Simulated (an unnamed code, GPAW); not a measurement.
# Ballistic transport through an Al chain with a Si atom bridging one bond, from relaxation to T(E), part 2 of 3

How well does an Al chain with a Si atom bridging one bond conduct once its atoms have relaxed, and how much do cheaper levels lose?

GPAW 26.7.0 and the unnamed code; unnamed-code plane waves; relaxation of the junction with the lead ends held; PAW set soft_1 (the session's first sound run).

So far. Step 2 (Relaxing the atoms): The relaxation lowered the energy of the cell by 0.638 eV.

## 3. Plane waves, PBE

Plane waves give the reference curve, free of the bias of atom-centred orbitals.

This step: unnamed-code plane waves; Landauer transmission by layers, zero bias; PAW set soft_1 (unnamed code).

Contents of input.yaml:

```yaml
crystal:
  lattice:
    - [9.0, 0.0, 0.0]
    - [0.0, 9.0, 0.0]
    - [0.0, 0.0, 33.8]
  atoms:
    - { symbol: Al, position: [0.5, 0.5, 0.0355029586] }
    - { symbol: Al, position: [0.5, 0.5, 0.1065088757] }
    - { symbol: Al, position: [0.5, 0.5, 0.1775147929] }
    - { symbol: Al, position: [0.5, 0.5, 0.2485207101] }
    - { symbol: Al, position: [0.5, 0.5, 0.3195266272] }
    - { symbol: Al, position: [0.4049758254, 0.4988050838, 0.3895636356] }
    - { symbol: Al, position: [0.5615199937, 0.5023582568, 0.4538838622] }
    - { symbol: Si, position: [0.7626143979, 0.5066107085, 0.4970282352] }
    - { symbol: Al, position: [0.566715502, 0.50268656, 0.5414498047] }
    - { symbol: Al, position: [0.4318405581, 0.4991669249, 0.6087948367] }
    - { symbol: Al, position: [0.5, 0.5, 0.6804733728] }
    - { symbol: Al, position: [0.5, 0.5, 0.7514792899] }
    - { symbol: Al, position: [0.5, 0.5, 0.8224852071] }
    - { symbol: Al, position: [0.5, 0.5, 0.8934911243] }
    - { symbol: Al, position: [0.5, 0.5, 0.9644970414] }
kpoints:
  mp_grid: { grid: [1, 1, 3] }
hamiltonian:
  xc: pbe
  pseudopotentials: { kind: paw, paw: { folder: soft_1 } }
scf:
  occupations: { method: fermi_dirac, width: 0.1 }
output:
  transmission:
    leads: [[0, 1]]
    e_range: [-2, 2]
    de: 0.025
    kmesh: [1, 1]
    reduced_basis: true
  write_potential: true
  write_density: true
  volumetric_format: npy
```

Started as:

```bash
$ dft run input.yaml --threads 4 --pin off --max-ram 8192MiB --backend cpu --events-out ev --progress --plain --runs-dir out
```

Numbers of over 12 decimals in the logs are rounded to 6 here.

What it wrote:

```text
[...]
Crystal: 15 atoms, lattice volume = 2737.800 Å³
Basis set: ecut = 420 eV, 53525 PW (Γ)
Bands: 38, of which v1, the nominal top of the filled ones, is band 23 counted from 1 (22 counted from 0)
Symmetry: 1 space group operations
[...]
k-points: 2 of 3 (time reversal used)
[...]
SCF iter   1: F=—  HF=-8136.966041 eV  |F-HF|=—  |Δ(HF+E_count)|=         —  Δρ=1.39e-2  dr2=1.15e1  ethr=3.10e-3  ⟨swp⟩=8.0  Hψ=448  notcnv=0
[...]
SCF iter  11: F=-8133.903458 eV  HF=-8133.903458 eV  |F-HF|=2.51e-8  |Δ(HF+E_count)|=   2.70e-8  Δρ=1.09e-6  dr2=9.34e-8  ethr=2.17e-10  ⟨swp⟩=9.0  Hψ=333  notcnv=0
SCF 1 converged in 11 iterations: F = -8133.903458 eV  dr2 = 9.34e-8
[...]
transmission: 42 of 252 steps passed
transmission: 84 of 252 steps passed
[...]
transmission: 252 of 252 steps passed
WARN: The output density's exchange-correlation potential varies sharply where the density is thin. Do not read a vacuum level from v_tot or v_xc, or from such a field of the output density. On a cell that repeats whose density bears no net charge and no dipole along the vacuum's axis use v_es (v_loc + v_h of the components); under efield.dipole_correction with no amplitude use v_es + v_field, which holds any externa [...]
SCF converged after 11 iterations
Free energy (F): -8133.903458 eV
[...]
Internal energy: -8133.265980 eV  (E = F + TS)
E sigma→0 (E₀):  -8133.584719 eV
Entropy (-TS):   -0.637478 eV (-42.499 meV/atom)
Fermi energy:    -3.025058 eV
[...]
--- Band table (eV) ---
  k-point 0: bands = [... 19 lower, -3.2864, -3.2759, -3.2623, -3.0525, -2.9435, -2.8946, -2.8195, -2.4992, ... 11 higher]
  k-point 1: bands = [... 19 lower, -3.3530, -3.2554, -3.1727, -3.0977, -3.0435, -2.8270, -2.7131, -2.5936, ... 11 higher]
--- Transmission ---
  basis      : 717 plane waves across, 42 finite elements along
  points     : 1, standing for a mesh of 1 x 1
  filling    : by the input's occupations and mesh, since the crystals that have channels conduct as metals do. If one of these is a semiconductor, that mesh has misplaced its level
  energies   : 161 from -2.000000 to 2.000000 eV about the Fermi level, 0.025000 eV apart; the leads are filled to 0.000000 eV, and channels, transmission and decay are at 0.000000 eV
  crystal 0  : Al1, at the sites [0, 1], period 2.4000 Å, over 24.00 Å; its Hamiltonian steps by up to 0.6 meV
    offset         : up to 0.0000 Å between an atom of the period and one for which it stands
    filled         : 18.2 meV over the level at which it is neutral
    channels       : 2.000000e0 a spin
    conductance    : 1.9131e14 S/m² at 300 K; may be off by some 0.0 % by where its bands' edges are placed, 0.0 % from the distance to neutral
  junction   : crystal 0 to crystal 0, 0.70 to 32.10 Å
    transmission   : 9.858045e-1 a spin
    error estimate : 3.747844e-4 a spin from the reduction of the transverse basis, at the most 1.673109e-3 at -0.275000 eV
    conductance    : 9.3922e13 S/m² at 300 K (9.3924e13 on every other energy)
    error estimate : 0.0 % from the energy spacing and 0.0 % from band edges of the leads and from resonances (wavevectors taken as independent; lower de), 0.1 % from the reduction of the transverse basis, 0.1 % from the steps of its leads' Hamiltonians or their offsets (lay more layers), 1.4 % from the distance to neutral
    resistance     : 5.4201e-3 Ω µm² beyond half of each lead's own
```

Elapsed: 32 s, on 4 threads of Intel Xeon Platinum 8488C (Sapphire Rapids), shared host; peak memory 1.9 GiB; 1.9 min of CPU time.

This step gave:

| Property | Result |
| --- | --- |
| free energy | -8133.9035 eV |
| lead level | 0 eV from the Fermi level |
| transmission at the Fermi level (one spin) | 0.9858 |
| open channels of the lead at the Fermi level (one spin) | 2 |
| step of the potential along the lead | 0.6 meV |
| offset of the lead | 0 Å |
| filling of the lead less its bulk value, in size | 18.2 meV |
| conductance | 0.9819 G₀ |

One spin. Transmission, zone mean against energy, zero at the Fermi level:

| energy (eV) | transmission, zone mean |
| --- | --- |
| -2.0000 | 0.0163 |
| -1.7500 | 0.0216 |
| -1.5000 | 0.0369 |
| -1.2500 | 0 |
| -1.0000 | 0 |
| -0.7500 | 0 |
| -0.5000 | 0 |
| -0.2500 | 1.02 |
| -0.1500 | 1.05 |
| 0.0000 | 0.986 |
| 0.2500 | 0.762 |
| 0.5000 | 0.655 |
| 0.7500 | 0.915 |
| 1.0000 | 0.515 |
| 1.2500 | 0.730 |
| 1.5000 | 0.970 |
| 1.7500 | 1.13 |
| 2.0000 | 1.15 |

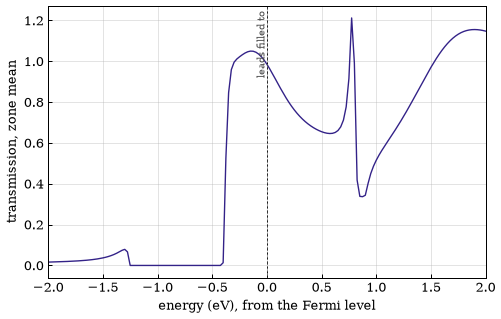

Transmission, zone mean, plotted against energy.

One spin. Table of open channels, zone mean by energy, zero at the Fermi level:

| energy (eV) | open channels, zone mean |
| --- | --- |
| -2.000 | 1 |
| -1.500 | 1 |
| -1.000 | 0 |
| -0.500 | 0 |
| 0.000 | 2 |
| 0.500 | 2 |
| 1.000 | 3 |
| 1.500 | 3 |
| 2.000 | 3 |

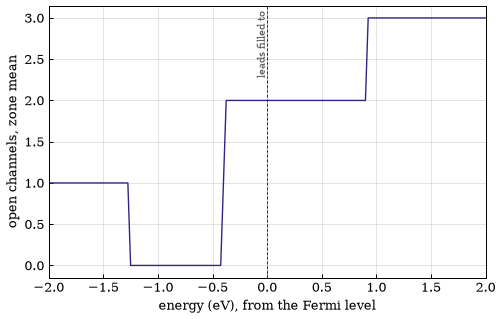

Open channels, zone mean against energy.

Crystal 0, spin -, k parallel (0, 0); distinct values, listed up to 1.5 1/Å. Table of Im kz of the slowest decaying states by energy, zero at the Fermi level:

```
energy (eV)  decay 1 (Å⁻¹)  decay 2 (Å⁻¹)  decay 3 (Å⁻¹)  decay 4 (Å⁻¹)
    -2.0000          0.671          0.671           1.15           1.26
    -1.7500          0.616          0.616           1.12           1.24
    -1.5000          0.556          0.556           1.09           1.21
    -1.2500         0.0152          0.489          0.489           1.06
    -1.0000         0.0806          0.411          0.411           1.03
    -0.7500          0.104          0.313          0.314          0.998
    -0.5000          0.117          0.167          0.168          0.965
    -0.2500          0.121          0.930           1.06           1.15
     0.0000          0.119          0.894           1.03           1.12
     0.2500          0.110          0.857          1.000           1.09
     0.5000         0.0927          0.818          0.967           1.06
     0.7500         0.0612          0.776          0.932           1.03
     1.0000          0.733          0.896          0.994           1.08
     1.2500          0.686          0.859          0.961           1.05
     1.5000          0.636          0.819          0.926           1.02
     1.7500          0.582          0.778          0.889          0.985
     2.0000          0.522          0.735          0.852          0.950
```

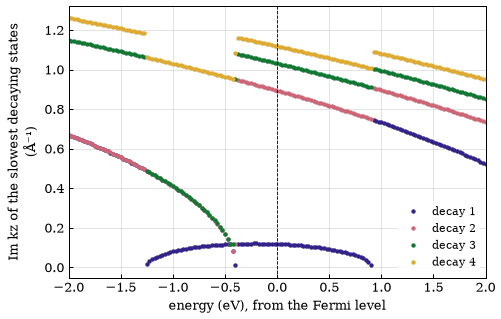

Im kz of the slowest decaying states, plotted against energy.

Crystal 0, spin -, k parallel (0, 0). Re kz of states that move upwards against energy, zero at the Fermi level:

```csv
energy (eV),channel 1 (Å⁻¹),channel 2 (Å⁻¹),channel 3 (Å⁻¹)
-2.0000,1.13,-,-
-1.7500,1.17,-,-
-1.5000,1.22,-,-
-1.2500,-,-,-
-1.0000,-,-,-
-0.7500,-,-,-
-0.5000,-,-,-
-0.2500,0.205,0.206,-
0.0000,0.335,0.336,-
0.2500,0.428,0.428,-
0.5000,0.503,0.504,-
0.7500,0.569,0.569,-
1.0000,-1.26,0.628,0.628
1.2500,-1.21,0.682,0.682
1.5000,-1.17,0.731,0.732
1.7500,-1.14,0.778,0.778
2.0000,-1.11,0.822,0.822
```

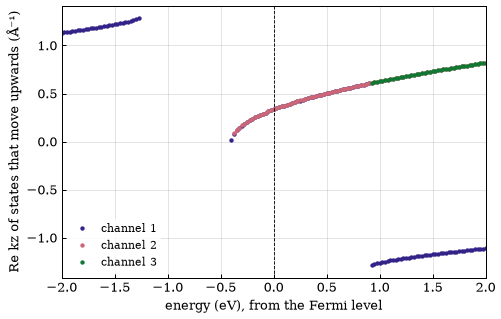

Re kz of states that move upwards, plotted against energy.

The electrostatic potential energy of an electron (with the applied field's), less the Fermi level, planar mean oscillates, so the rows of the table below give means over windows of 2.39 Å about each position, cut where the curve ends. Its first 14 maxima inside the range that stand out by 2 % of the span (Å: eV): 1.3: 3.19, 2.4: 3.83, 3.7: 3.19, 4.8: 3.83, 6.1: 3.19, 7.2: 3.82, 8.4: 3.19, 9.6: 3.81, 10.8: 3.19, 12.0: 3.79, 14.2: 3.60, 15.4: 3.27, 18.3: 3.26, 19.4: 3.65. Its first 14 minima: 1.0: 3.17, 1.5: 3.17, 3.4: 3.17, 3.9: 3.17, 5.8: 3.17, 6.3: 3.17, 8.2: 3.16, 8.7: 3.16, 10.6: 3.16, 11.1: 3.17, 13.5: 3.11, 14.9: 3.23, 16.5: 2.80, 18.6: 3.21.

Table of electrostatic potential energy of an electron (with the applied field's), less the Fermi level, planar mean by z; means over each step:

```csv
z (Å),"electrostatic potential energy of an electron (with the applied field's), less the Fermi level, planar mean (eV)"
1.20,3.41
3.58,3.41
5.97,3.41
8.36,3.41
10.75,3.40
13.14,3.35
15.53,3.14
17.92,3.10
20.31,3.31
22.70,3.40
25.09,3.41
27.48,3.41
29.87,3.41
32.26,3.42
```

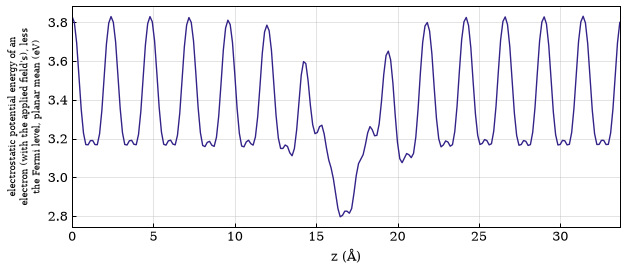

Electrostatic potential energy of an electron (with the applied field's), less the Fermi level, planar mean against z.

The valence density, planar mean oscillates, so the rows of the table below give means over windows of 2.39 Å about each position, cut where the curve ends. Its maxima inside the range that stand out by 2 % of the span (Å: e/Å³): 2.4: 0.0176, 4.8: 0.0176, 7.0: 0.0176, 9.4: 0.0175, 11.8: 0.0176, 14.4: 0.0185, 16.3: 0.0338, 17.3: 0.0336, 19.3: 0.0174, 22.0: 0.0171, 24.4: 0.0175, 26.6: 0.0176, 29.0: 0.0176, 31.4: 0.0176. Its first 14 minima: 1.3: 0.0126, 3.7: 0.0126, 6.1: 0.0127, 8.4: 0.0127, 10.7: 0.0129, 13.1: 0.0137, 15.1: 0.0174, 16.8: 0.0323, 18.6: 0.0165, 20.6: 0.0131, 23.1: 0.0129, 25.4: 0.0127, 27.7: 0.0126, 30.1: 0.0126.

The valence density, planar mean by z; means over each step:

```csv
z (Å),"valence density, planar mean (e/Å³)"
1.20,0.0154
3.58,0.0154
5.97,0.0154
8.36,0.0154
10.75,0.0156
13.14,0.0162
15.53,0.0243
17.92,0.0248
20.31,0.0155
22.70,0.0154
25.09,0.0154
27.48,0.0154
29.87,0.0154
32.26,0.0154
```

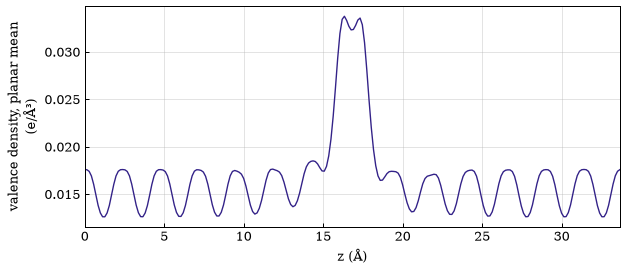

Valence density, planar mean against z.

T at the Fermi level is 0.986 of 2 open channels a spin.

## 4. Double-zeta polarised basis

The script solves lead and junction separately, takes H and S in the orbital basis, and joins semi-infinite leads through their self-energies; the dzp basis is the working standard.

This step: GPAW LCAO, PAW setups; Landauer transmission from Green's functions with principal layers (ASE), zero bias (GPAW 26.7.0).

Contents of run.py:

```python
import json
import numpy as np
from ase import Atoms
from ase.transport.calculators import TransportCalculator
from gpaw import GPAW, FermiDirac
from gpaw.lcao.tools import get_lcao_hamiltonian
from scipy.linalg import eigh

# The junction with lead layers at both ends, along the third cell vector
device = Atoms(
    ['Al', 'Al', 'Al', 'Al', 'Al', 'Al', 'Al', 'Si', 'Al', 'Al', 'Al', 'Al', 'Al', 'Al', 'Al'],
    positions=[
        [4.50000, 4.50000, 1.20000],
        [4.50000, 4.50000, 3.60000],
        [4.50000, 4.50000, 6.00000],
        [4.50000, 4.50000, 8.40000],
        [4.50000, 4.50000, 10.80000],
        [3.64478, 4.48925, 13.16725],
        [5.05368, 4.52122, 15.34127],
        [6.86353, 4.55950, 16.79955],
        [5.10044, 4.52418, 18.30100],
        [3.88657, 4.49250, 20.57727],
        [4.50000, 4.50000, 23.00000],
        [4.50000, 4.50000, 25.40000],
        [4.50000, 4.50000, 27.80000],
        [4.50000, 4.50000, 30.20000],
        [4.50000, 4.50000, 32.60000]],
    cell=[[9.0, 0.0, 0.0], [0.0, 9.0, 0.0], [0.0, 0.0, 33.8]],
    pbc=True)

# One principal layer of the lead: the first 4 atoms of the device
lead = Atoms(
    ['Al', 'Al', 'Al', 'Al'],
    positions=[
        [4.50000, 4.50000, 1.20000],
        [4.50000, 4.50000, 3.60000],
        [4.50000, 4.50000, 6.00000],
        [4.50000, 4.50000, 8.40000]],
    cell=[[9.0, 0.0, 0.0], [0.0, 9.0, 0.0], [0.0, 0.0, 9.6]],
    pbc=True)

settings = dict(mode='lcao', basis='dzp', xc='PBE', h=0.2,
                occupations=FermiDirac(0.1), maxiter=250,
                mixer=dict(beta=0.1, nmaxold=8, weight=100.0),
                convergence=dict(density=0.0001))
energies = np.arange(-2, 2 + 1e-9, 0.025)
eta = 0.0001
n1, n2 = 1, 1
# k and -k transmit alike, so half of the mesh across the current serves
mesh = [(i, j) for i in range(n1) for j in range(n2) if (i, j) <= (-i % n1, -j % n2)]
weights = np.array([1 if (i, j) == (-i % n1, -j % n2) else 2 for i, j in mesh]) / (n1 * n2)

# [... helper functions left out ...]
fermi_lead = ground_state(lead, (1, 1, 12), 'lead.txt')
fermi_device = ground_state(device, (1, 1, 3), 'device.txt')
# [... loop over the mesh left out, but for ...]
        # Shift the lead onto the potential of the device's first layer
        shift = ((H[:, 0, 0] - H0[:, 0, 0]) / S0[0, 0]).real.mean()
# [...]
kT = 8.617333e-5 * 300
bias = [0.1, 0.2, 0.5, 1.0, 1.5, 2.0]
# [... integrals and printing left out ...]
```

Started as:

```bash
$ OMP_NUM_THREADS=1 OPENBLAS_NUM_THREADS=1 python run.py
```

What it wrote:

```text
basis functions: device 195, principal layer 52
Fermi level: lead -3.1259 eV, device -3.0508 eV; lead shifted by 0.0069 eV
largest coupling past the next layer 1.20e-15 eV, largest misfit of the first layer 0.041 eV
  E-E_F (eV)   T (one spin)  channels
    -2.000    1.4621e-02    1.0000
    -1.975    1.4978e-02    1.0000
    -1.950    1.5343e-02    1.0000
    -1.925    1.5720e-02    1.0000
    -1.900    1.6114e-02    1.0000
    -1.875    1.6531e-02    1.0000
    -1.850    1.6976e-02    1.0000
    -1.825    1.7455e-02    1.0000
    -1.800    1.7975e-02    1.0000
    -1.775    1.8545e-02    1.0000
    -1.750    1.9174e-02    1.0000
    -1.725    1.9872e-02    1.0000
    -1.700    2.0653e-02    1.0000
    -1.675    2.1530e-02    1.0000
    -1.650    2.2520e-02    1.0000
    -1.625    2.3646e-02    1.0000
[...]
1.825    1.1746e+00    3.0000
     1.850    1.1795e+00    3.0000
     1.875    1.1831e+00    3.0000
     1.900    1.1855e+00    3.0000
     1.925    1.1868e+00    3.0000
     1.950    1.1871e+00    3.0000
     1.975    1.1865e+00    3.0000
     2.000    1.1852e+00    3.0000
conductance at 300 K: 0.97722 G0 a cell; thermopower 5.876 uV/K
current from the zero-bias T(E) at 0.1 V: 7.561 uA
current from the zero-bias T(E) at 0.2 V: 15.059 uA
current from the zero-bias T(E) at 0.5 V: 36.596 uA
current from the zero-bias T(E) at 1.0 V: 59.089 uA
current from the zero-bias T(E) at 1.5 V: 71.768 uA
current from the zero-bias T(E) at 2.0 V: 83.927 uA
```

This step gave:

* conductance: 0.9772 G₀
* thermopower: 5.876 μV/K
* largest coupling past the next principal layer: 1.20e-15 eV
* largest misfit of the first principal layer: 0.04083 eV
* shift that aligns the lead: 0.006881 eV
* basis functions of the junction: 195
* basis functions of a principal layer: 52
* transmission at the Fermi level (one spin): 0.9810

One spin. Table of transmission, zone mean by energy, zero at the Fermi level:

```
energy (eV)  transmission, zone mean
    -2.0000                   0.0146
    -1.7500                   0.0192
    -1.5000                   0.0324
    -1.2500                   4.2e-6
    -1.0000                  1.1e-10
    -0.7500                  7.8e-12
    -0.5000                  1.7e-11
    -0.2500                     1.02
    -0.1500                     1.05
     0.0000                    0.981
     0.2500                    0.762
     0.5000                    0.651
     0.7500                    0.695
     0.8250                     1.21
     1.0000                    0.517
     1.2500                    0.738
     1.5000                    0.976
     1.7500                     1.15
     2.0000                     1.19
```

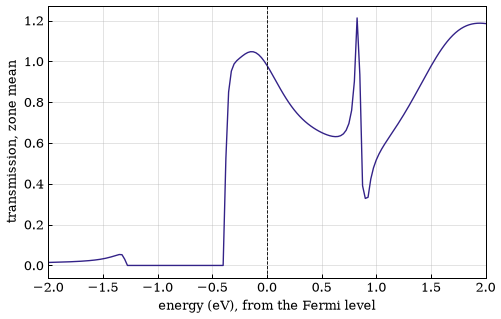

Transmission, zone mean against energy.

Crossings of the lead's bands, unfolded to its shortest repeat. The open channels, zone mean by energy, zero at the Fermi level:

| energy (eV) | open channels, zone mean |
| --- | --- |
| -2.000 | 1 |
| -1.500 | 1 |
| -1.000 | 0 |
| -0.500 | 0 |
| 0.000 | 2 |
| 0.500 | 2 |
| 1.000 | 3 |
| 1.500 | 3 |
| 2.000 | 3 |

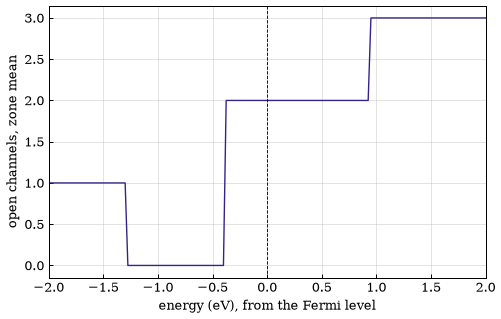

Open channels, zone mean against energy.

Not self-consistent under bias; the bias window is split evenly. Current through one cell, from the zero-bias transmission against bias:

```
bias (V)  current through one cell, from the zero-bias transmission (μA)
   0.100                                                            7.56
   0.200                                                            15.1
   0.500                                                            36.6
   1.000                                                            59.1
   1.500                                                            71.8
   2.000                                                            83.9
```

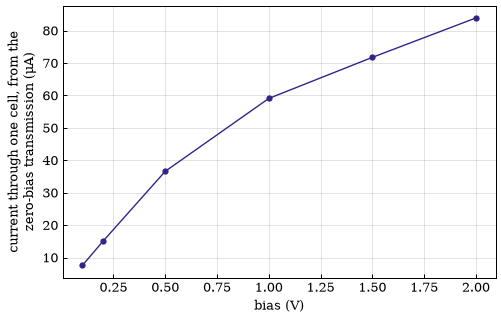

Current through one cell, from the zero-bias transmission against bias.

Transmission of the three most open eigenchannels against energy, zero at the Fermi level:

| energy (eV) | channel 1 | channel 2 | channel 3 |
| --- | --- | --- | --- |
| -2.000 | 0.0146 | 3.9e-12 | 0 |
| -1.500 | 0.0324 | 3.6e-12 | 0 |
| -1.000 | 1.1e-10 | 3.1e-12 | 0 |
| -0.500 | 1.3e-11 | 3.1e-12 | 0 |
| 0.000 | 0.763 | 0.218 | 2.6e-12 |
| 0.500 | 0.363 | 0.288 | 2.5e-12 |
| 1.000 | 0.308 | 0.187 | 0.0219 |
| 1.500 | 0.738 | 0.218 | 0.0200 |
| 2.000 | 0.992 | 0.178 | 0.0151 |

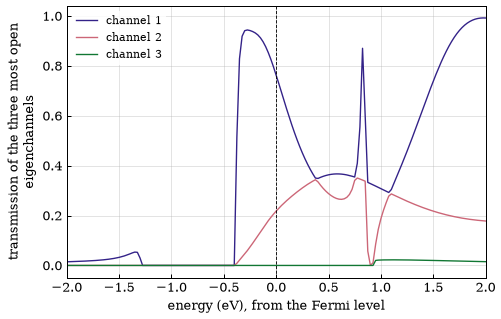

Transmission of the three most open eigenchannels against energy.

At the Fermi level T is 0.981 against 0.986 in plane waves. Couplings past the next layer reach 1.2e-15 eV, small enough to drop; the matrix elements of the cell's first layer differ from the bulk lead's by up to 0.041 eV. That layer keeps its own values in the calculation, and only beyond it is the lead taken as perfect. The Fermi levels of lead and junction count from different zeros of potential, one for each periodic cell; with both set to zero, the small remaining shift is what aligns them. By hand: G = 0.9772 × 77.48 μS = 75.7 μS, a resistance of 13.2 kΩ; at 0.1 V a linear junction would pass 7.57 μA, and the integral over the bias window gives 7.56 μA. Mott's formula, S = -(π²/3)(k_B²T/e) d ln T/dE, has the prefactor 7.33 μV/K·eV at 300 K; T = 1.001 at -0.025 eV and 0.9588 at 0.025 eV give a slope of -0.867 per eV and S = 6.35 μV/K, beside 5.88 μV/K from the thermal integral, which interpolates the same grid.

## 5. GPAW, szp: basis = "szp(dzp)"

One radial function a shell plus polarisation makes the matrices smaller; the question is what that costs.

Changes to run.py since step 4:

```diff
@@ -41,3 +41,3 @@
 
-settings = dict(mode='lcao', basis='dzp', xc='PBE', h=0.2,
+settings = dict(mode='lcao', basis='szp(dzp)', xc='PBE', h=0.2,
                 occupations=FermiDirac(0.1), maxiter=250,
```

What it wrote:

```text
basis functions: device 135, principal layer 36
Fermi level: lead -3.5823 eV, device -3.4714 eV; lead shifted by 0.0111 eV
largest coupling past the next layer 1.90e-15 eV, largest misfit of the first layer 0.044 eV
  E-E_F (eV)   T (one spin)  channels
    -2.000    1.2140e-02    1.0000
    -1.975    1.2743e-02    1.0000
    -1.950    1.3370e-02    1.0000
[...]
1.975    1.2135e+00    3.0000
     2.000    1.2118e+00    3.0000
conductance at 300 K: 0.92659 G0 a cell; thermopower 7.386 uV/K
current from the zero-bias T(E) at 0.1 V: 7.1717 uA
current from the zero-bias T(E) at 0.2 V: 14.296 uA
current from the zero-bias T(E) at 0.5 V: 34.816 uA
current from the zero-bias T(E) at 1.0 V: 55.163 uA
current from the zero-bias T(E) at 1.5 V: 67.586 uA
current from the zero-bias T(E) at 2.0 V: 84.065 uA
```

Numbers from this step:

- conductance: 0.9266 G₀
- thermopower: 7.386 μV/K
- largest coupling past the next principal layer: 1.90e-15 eV
- largest misfit of the first principal layer: 0.04368 eV
- shift that aligns the lead: 0.01107 eV
- basis functions of the junction: 135
- basis functions of a principal layer: 36
- transmission at the Fermi level (one spin): 0.9292

The conductance, 0.927 G₀, lies 5.2 % below that of the dzp run.

[end of part 2 of 3]

[Logs are printed without paths, hosts, clocks, repeated set-up lines and the standing remarks that a program may print on its own settings, such as how far it seeks lower states.]

[Hosts, paths, dates, database ids (printed as entryN), source tags and the programs' standing remarks are cut or masked in the printed files.]
